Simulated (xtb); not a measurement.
**Run report: BSiH5F (charge −1), geometry relaxation (part 1 of 3)**

- system: BSiH5F, charge −1
- method: GFN-FF, ALPB solvent ch2cl2 (xtb 6.7.1)

The input holds or restrains some coordinates. The geometry comes from this level: GFN2-xTB.

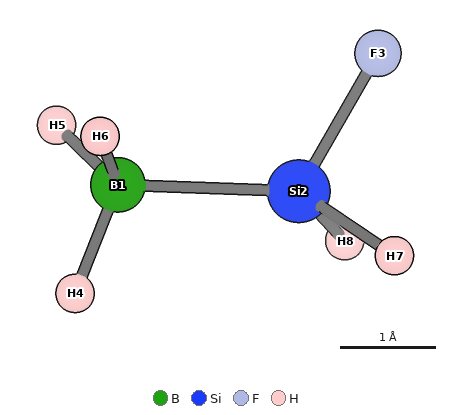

*The structure as given in the input (ball-and-stick view, seen at a tilt; atoms are numbered from 1 in the order of the input).*

Bond lengths as drawn: B–H 1.22 to 1.23 Å, B–Si 1.96 Å, F–Si 1.68 Å and H–Si 1.50 Å.

Input (mol.xyz)
```
8

B     -0.74077     0.72261    -0.40672
Si     0.51792    -0.59118     0.31979
F      2.13810    -0.16739     0.38904
H     -1.87877     0.25876    -0.37429
H     -0.48614     1.00082    -1.57180
H     -0.74371     1.76096     0.24256
H      0.44130    -1.06656     1.73892
H      0.75207    -1.91802    -0.33750
```

File .CHRG
```
-1
```

File .UHF
```
0
```

File input.inp
```
$opt
   maxdispl=0.3
   hlow=0.001
$constrain
   force constant=0.05
   dihedral: 7, 2, 1, 6, 146.7
$end
```

Run on 1 thread of Arm Neoverse V1, 24 GiB of memory available, shared host.

Run as:
```bash
xtb mol.xyz --alpb ch2cl2 -I input.inp --gff --opt lax --pop > xtb.out 2> xtb.err
```

The program's output
```
* xtb version 6.7.1
   ID    Z sym.   atoms
    1    5 B      1
    2   14 Si     2
    3    9 F      3
    4    1 H      4-8
constraining angle 7 2 1 6 to  146.7000000°, actual value:   56.6958419°

           -------------------------------------------------
          |                Calculation Setup                |
           -------------------------------------------------

          program call               : xtb mol.xyz --alpb ch2cl2 -I input.inp --gff --opt lax --pop
          coordinate file            : mol.xyz
          omp threads                :                     1

          charge from .CHRG file: -1

          ==================== Thresholds ====================
          CN  :   150.00000
          rep :   500.00000
          disp:  2500.00000
          HB1 :   250.00000
          HB2 :   450.00000

          Pauling EN used:
          Z : 1  EN :  2.20
          Z : 5  EN :  2.04
          Z : 9  EN :  3.98
          Z :14  EN :  1.90
          electric field strengths (au): 0.000

           -------------------------------------------------
          |           Force Field Initialization            |
           -------------------------------------------------

          distances ...
          ----------------------------------------
          generating topology and atomic info file ...
          pair mat ...
          computing topology distances matrix with Floyd-Warshall algo ...
          making topology EEQ charges ...
          #fragments for EEQ constrain: 1
          ----------------------------------------
          generating topology and atomic info file ...
          pair mat ...
          computing topology distances matrix with Floyd-Warshall algo ...
          making topology EEQ charges ...
          #fragments for EEQ constrain: 1
          rings ...
          # BATM   18
          # H in HB   2

  atom   neighbors  erfCN metchar sp-hybrid imet pi  qest     coordinates
    1  B       4    3.39   0.05         3    0    0  -0.137   -1.399852    1.365535   -0.768589
    2  Si      4    3.44   0.05         3    0    0   0.196    0.978727   -1.117168    0.604316
    3  F       1    0.98   0.00         0    0    0  -0.596    4.040423   -0.316321    0.735179
    4  H       1    0.93   0.03         0    0    0  -0.071   -3.550361    0.488986   -0.707306
    5  H       1    0.93   0.02         0    0    0  -0.071   -0.918671    1.891276   -2.970272
    6  H       1    0.93   0.02         0    0    0  -0.071   -1.405408    3.327732    0.458372
    7  H       1    0.95   0.01         0    0    0  -0.126    0.833936   -2.015506    3.286083
    8  H       1    0.95   0.01         0    0    0  -0.126    1.421206   -3.624533   -0.637783

          #atoms :   8
          #bonds :   7
          #angl  :   12
          #tors  :   9
          #nmol  :   1
          #optfrag :   1
           -------------------------------------------------
          |                   G F N - F F                   |
          |          A general generic force-field          |
          |                  Version 1.0.3                  |
           -------------------------------------------------
      * Solvation model:               ALPB
        Solvent                        ch2cl2
        Parameter file                 internal GFN-FF/ALPB
        Dielectric constant                8.9300E+00
        Reference state                gsolv [1 M gas/solution]
        Free energy shift                  3.5387E-03 Eh       2.2205E+00 kcal/mol
        Temperature                        2.9815E+02 K
        Density                            1.3300E+00 kg/L
        Solvent mass                       8.4930E+01 g/mol
        Interaction kernel             P16
        Born radius scaling (c1)           1.6950E+00
        Born radii integrator          GBOBC
        Born offset                        0.0000E+00 a0       0.0000E+00 AA
        H-bond correction              false
        Ion screening                  false
        Surface tension                    1.0000E-05 Eh       1.5569E+01 dyn/cm
        Grid points                               230 per atom
          Number of HB bonds (bound hydrogen)     2
          Number of HB bonds (unbound hydrogen)   0
          Number of XB bonds                      0

 E+G (total)                   0 d,  0 h,  0 min,  0.000 sec
 distance/D3 list               ...        0 min,  0.000 sec (  0.536%)
 non bonded repulsion           ...        0 min,  0.000 sec (  3.184%)
 dCN                            ...        0 min,  0.000 sec (  1.903%)
 EEQ energy and q               ...        0 min,  0.000 sec (  8.522%)
 D3                             ...        0 min,  0.000 sec (  4.612%)
 EEQ gradient                   ...        0 min,  0.000 sec ( 15.647%)
 bonds                          ...        0 min,  0.000 sec (  4.736%)
 bend and torsion               ...        0 min,  0.000 sec (  7.149%)
 bonded ATM                     ...        0 min,  0.000 sec (  1.620%)
 HB/XB (incl list setup)        ...        0 min,  0.000 sec (  9.240%)
 GBSA                           ...        0 min,  0.000 sec ( 51.217%)

         :::::::::::::::::::::::::::::::::::::::::::::::::::::
         ::                     SUMMARY                     ::
         :::::::::::::::::::::::::::::::::::::::::::::::::::::
         :: total energy              -1.820239186168 Eh    ::
         :: total w/o Gsolv           -1.744741438880 Eh    ::
         :: w/o Gsasa/hb/shift        -1.817777095847 Eh    ::
         :: gradient norm              0.092250511564 Eh/a0 ::
         ::.................................................::
         :: bond energy               -0.694988299891 Eh    ::
         :: angle energy               0.005830687902 Eh    ::
         :: torsion energy             0.000000781544 Eh    ::
         :: repulsion energy           0.019175621195 Eh    ::
         :: electrostat energy        -1.121824079043 Eh    ::
         :: dispersion energy         -0.002907329134 Eh    ::
         :: HB energy                  0.000000000000 Eh    ::
         :: XB energy                  0.000000000000 Eh    ::
         :: bonded atm energy         -0.000032450040 Eh    ::
         :: external energy            0.000000000000 Eh    ::
         :: -> Gsolv                  -0.075497747288 Eh    ::
         ::    -> Gborn               -0.073035656967 Eh    ::
         ::    -> Gsasa               -0.006000743442 Eh    ::
         ::    -> Ghb                  0.000000000000 Eh    ::
         ::    -> Gshift               0.003538653122 Eh    ::
         :: add. restraining           0.050003628587 Eh    ::
         :: total charge              -1.000000000000 e     ::
         :::::::::::::::::::::::::::::::::::::::::::::::::::::

      -----------------------------------------------------------
     |                   =====================                   |
     |                        A N C O P T                        |
     |                   =====================                   |
     |               Approximate Normal Coordinate               |
     |                Rational Function Optimizer                |
      -----------------------------------------------------------

          ...................................................
          :                      SETUP                      :
          :.................................................:
          :   optimization level               lax          :
          :   max. optcycles                   200          :
          :   ANC micro-cycles                  20          :
          :   degrees of freedom                18          :
          :.................................................:
          :   RF solver                   davidson          :
          :   write xtbopt.log                true          :
          :   linear?                        false          :
          :   energy convergence         0.2000000E-04 Eh   :
          :   grad. convergence          0.2500000E-02 Eh/α :
          :   maximum RF displ.          0.3000000          :
          :   Hlow (freq-cutoff)         0.1000000E-02      :
          :   Hmax (freq-cutoff)         5.0000000          :
          :   S6 in model hess.         20.0000000          :
          ...................................................

generating ANC from exact Hessian ...
Using GFN-FF Lindh-Hessian
 Shifting diagonal of input Hessian by    1.5286248082855005E-003
 Lowest  eigenvalues of input Hessian
    0.001000    0.000000    0.000000    0.000000    0.000000    0.000000
    0.000000    0.015255    0.024577    0.028143    0.040813    0.049184
    0.069362    0.074470    0.089397    0.096283    0.123403    0.224155
 Highest eigenvalues
    0.492674    0.541808    0.765989    0.777306    0.820603    1.497561

........................................................................
.............................. CYCLE    1 ..............................
........................................................................
     iter. time                 ...        0 min,  0.000 sec
 * total energy  :    -1.8202392 Eh     change        0.0000000E+00 Eh
   gradient norm :     0.0922505 Eh/α   predicted     0.0000000E+00 (   0.00%)
   displ. norm   :     0.5217313 α      lambda       -0.3261264E-01
   maximum displ.:     0.3000000 α      in ANC's #1, #10, #2, ...

........................................................................
.............................. CYCLE    2 ..............................
........................................................................
     iter. time                 ...        0 min,  0.000 sec
 * total energy  :    -1.8434409 Eh     change       -0.2320174E-01 Eh
   gradient norm :     0.0558885 Eh/α   predicted    -0.1955755E-01 ( -15.71%)
   displ. norm   :     0.5569104 α      lambda       -0.2195438E-01
   maximum displ.:     0.3000000 α      in ANC's #1, #2, #10, ...

........................................................................
.............................. CYCLE    3 ..............................
........................................................................
     iter. time                 ...        0 min,  0.000 sec
 * total energy  :    -1.8564610 Eh     change       -0.1302005E-01 Eh
   gradient norm :     0.0281402 Eh/α   predicted    -0.1408270E-01 (   8.16%)
   displ. norm   :     0.3776910 α      lambda       -0.7832048E-02
   maximum displ.:     0.3000000 α      in ANC's #1, #2, #4, ...

........................................................................
.............................. CYCLE    4 ..............................
........................................................................
     iter. time                 ...        0 min,  0.000 sec
 * total energy  :    -1.8614964 Eh     change       -0.5035441E-02 Eh
   gradient norm :     0.0256846 Eh/α   predicted    -0.4011561E-02 ( -20.33%)
   displ. norm   :     0.4840217 α      lambda       -0.8549210E-02
   maximum displ.:     0.3000000 α      in ANC's #1, #2, #12, ...

........................................................................
.............................. CYCLE    5 ..............................
........................................................................
     iter. time                 ...        0 min,  0.000 sec
 * total energy  :    -1.8664972 Eh     change       -0.5000730E-02 Eh
   gradient norm :     0.0162780 Eh/α   predicted    -0.4796583E-02 (  -4.08%)
   displ. norm   :     0.4279530 α      lambda       -0.5671505E-02
   maximum displ.:     0.3000000 α      in ANC's #1, #2, #12, ...

........................................................................
.............................. CYCLE    6 ..............................
........................................................................
     iter. time                 ...        0 min,  0.000 sec
 * total energy  :    -1.8687783 Eh     change       -0.2281187E-02 Eh
   gradient norm :     0.0242117 Eh/α   predicted    -0.2646760E-02 (  16.03%)
   displ. norm   :     0.3283218 α      lambda       -0.2354169E-02
   maximum displ.:     0.3000000 α      in ANC's #1, #12, #2, ...

........................................................................
.............................. CYCLE    7 ..............................
........................................................................
     iter. time                 ...        0 min,  0.000 sec
 * total energy  :    -1.8703760 Eh     change       -0.1597635E-02 Eh
   gradient norm :     0.0168142 Eh/α   predicted    -0.1300183E-02 ( -18.62%)
   displ. norm   :     0.2844993 α      lambda       -0.1408654E-02
   maximum displ.:     0.2592654 α      in ANC's #1, #12, #5, ...

........................................................................
.............................. CYCLE    8 ..............................
........................................................................
     iter. time                 ...        0 min,  0.000 sec
 * total energy  :    -1.8714092 Eh     change       -0.1033262E-02 Eh
   gradient norm :     0.0117382 Eh/α   predicted    -0.7613316E-03 ( -26.32%)
   displ. norm   :     0.3592649 α      lambda       -0.1227885E-02
   maximum displ.:     0.2945239 α      in ANC's #1, #2, #12, ...

........................................................................
.............................. CYCLE    9 ..............................
........................................................................
     iter. time                 ...        0 min,  0.000 sec
 * total energy  :    -1.8722980 Eh     change       -0.8887754E-03 Eh
   gradient norm :     0.0122558 Eh/α   predicted    -0.6931853E-03 ( -22.01%)
   displ. norm   :     0.3200221 α      lambda       -0.9428613E-03
   maximum displ.:     0.2561057 α      in ANC's #1, #2, #12, ...

........................................................................
.............................. CYCLE   10 ..............................
........................................................................
     iter. time                 ...        0 min,  0.000 sec
 * total energy  :    -1.8729739 Eh     change       -0.6758691E-03 Eh
   gradient norm :     0.0118633 Eh/α   predicted    -0.5197124E-03 ( -23.10%)
   displ. norm   :     0.2793411 α      lambda       -0.7268311E-03
   maximum displ.:     0.1860814 α      in ANC's #1, #2, #12, ...

........................................................................
.............................. CYCLE   11 ..............................
........................................................................
     iter. time                 ...        0 min,  0.000 sec
 * total energy  :    -1.8734965 Eh     change       -0.5225718E-03 Eh
   gradient norm :     0.0124138 Eh/α   predicted    -0.3917725E-03 ( -25.03%)
   displ. norm   :     0.4262916 α      lambda       -0.8941084E-03
   maximum displ.:     0.3000000 α      in ANC's #1, #2, #12, ...

........................................................................
.............................. CYCLE   12 ..............................
........................................................................
     iter. time                 ...        0 min,  0.000 sec
 * total energy  :    -1.8739185 Eh     change       -0.4220884E-03 Eh
   gradient norm :     0.0188685 Eh/α   predicted    -0.5199314E-03 (  23.18%)
   displ. norm   :     0.2030139 α      lambda       -0.1145503E-02
   maximum displ.:     0.1118517 α      in ANC's #5, #2, #3, ...
```

Run time: the xtb run behind this (8 atoms in its input) took 0.02 s on one thread of Arm Neoverse V1. The machine was shared with other jobs.
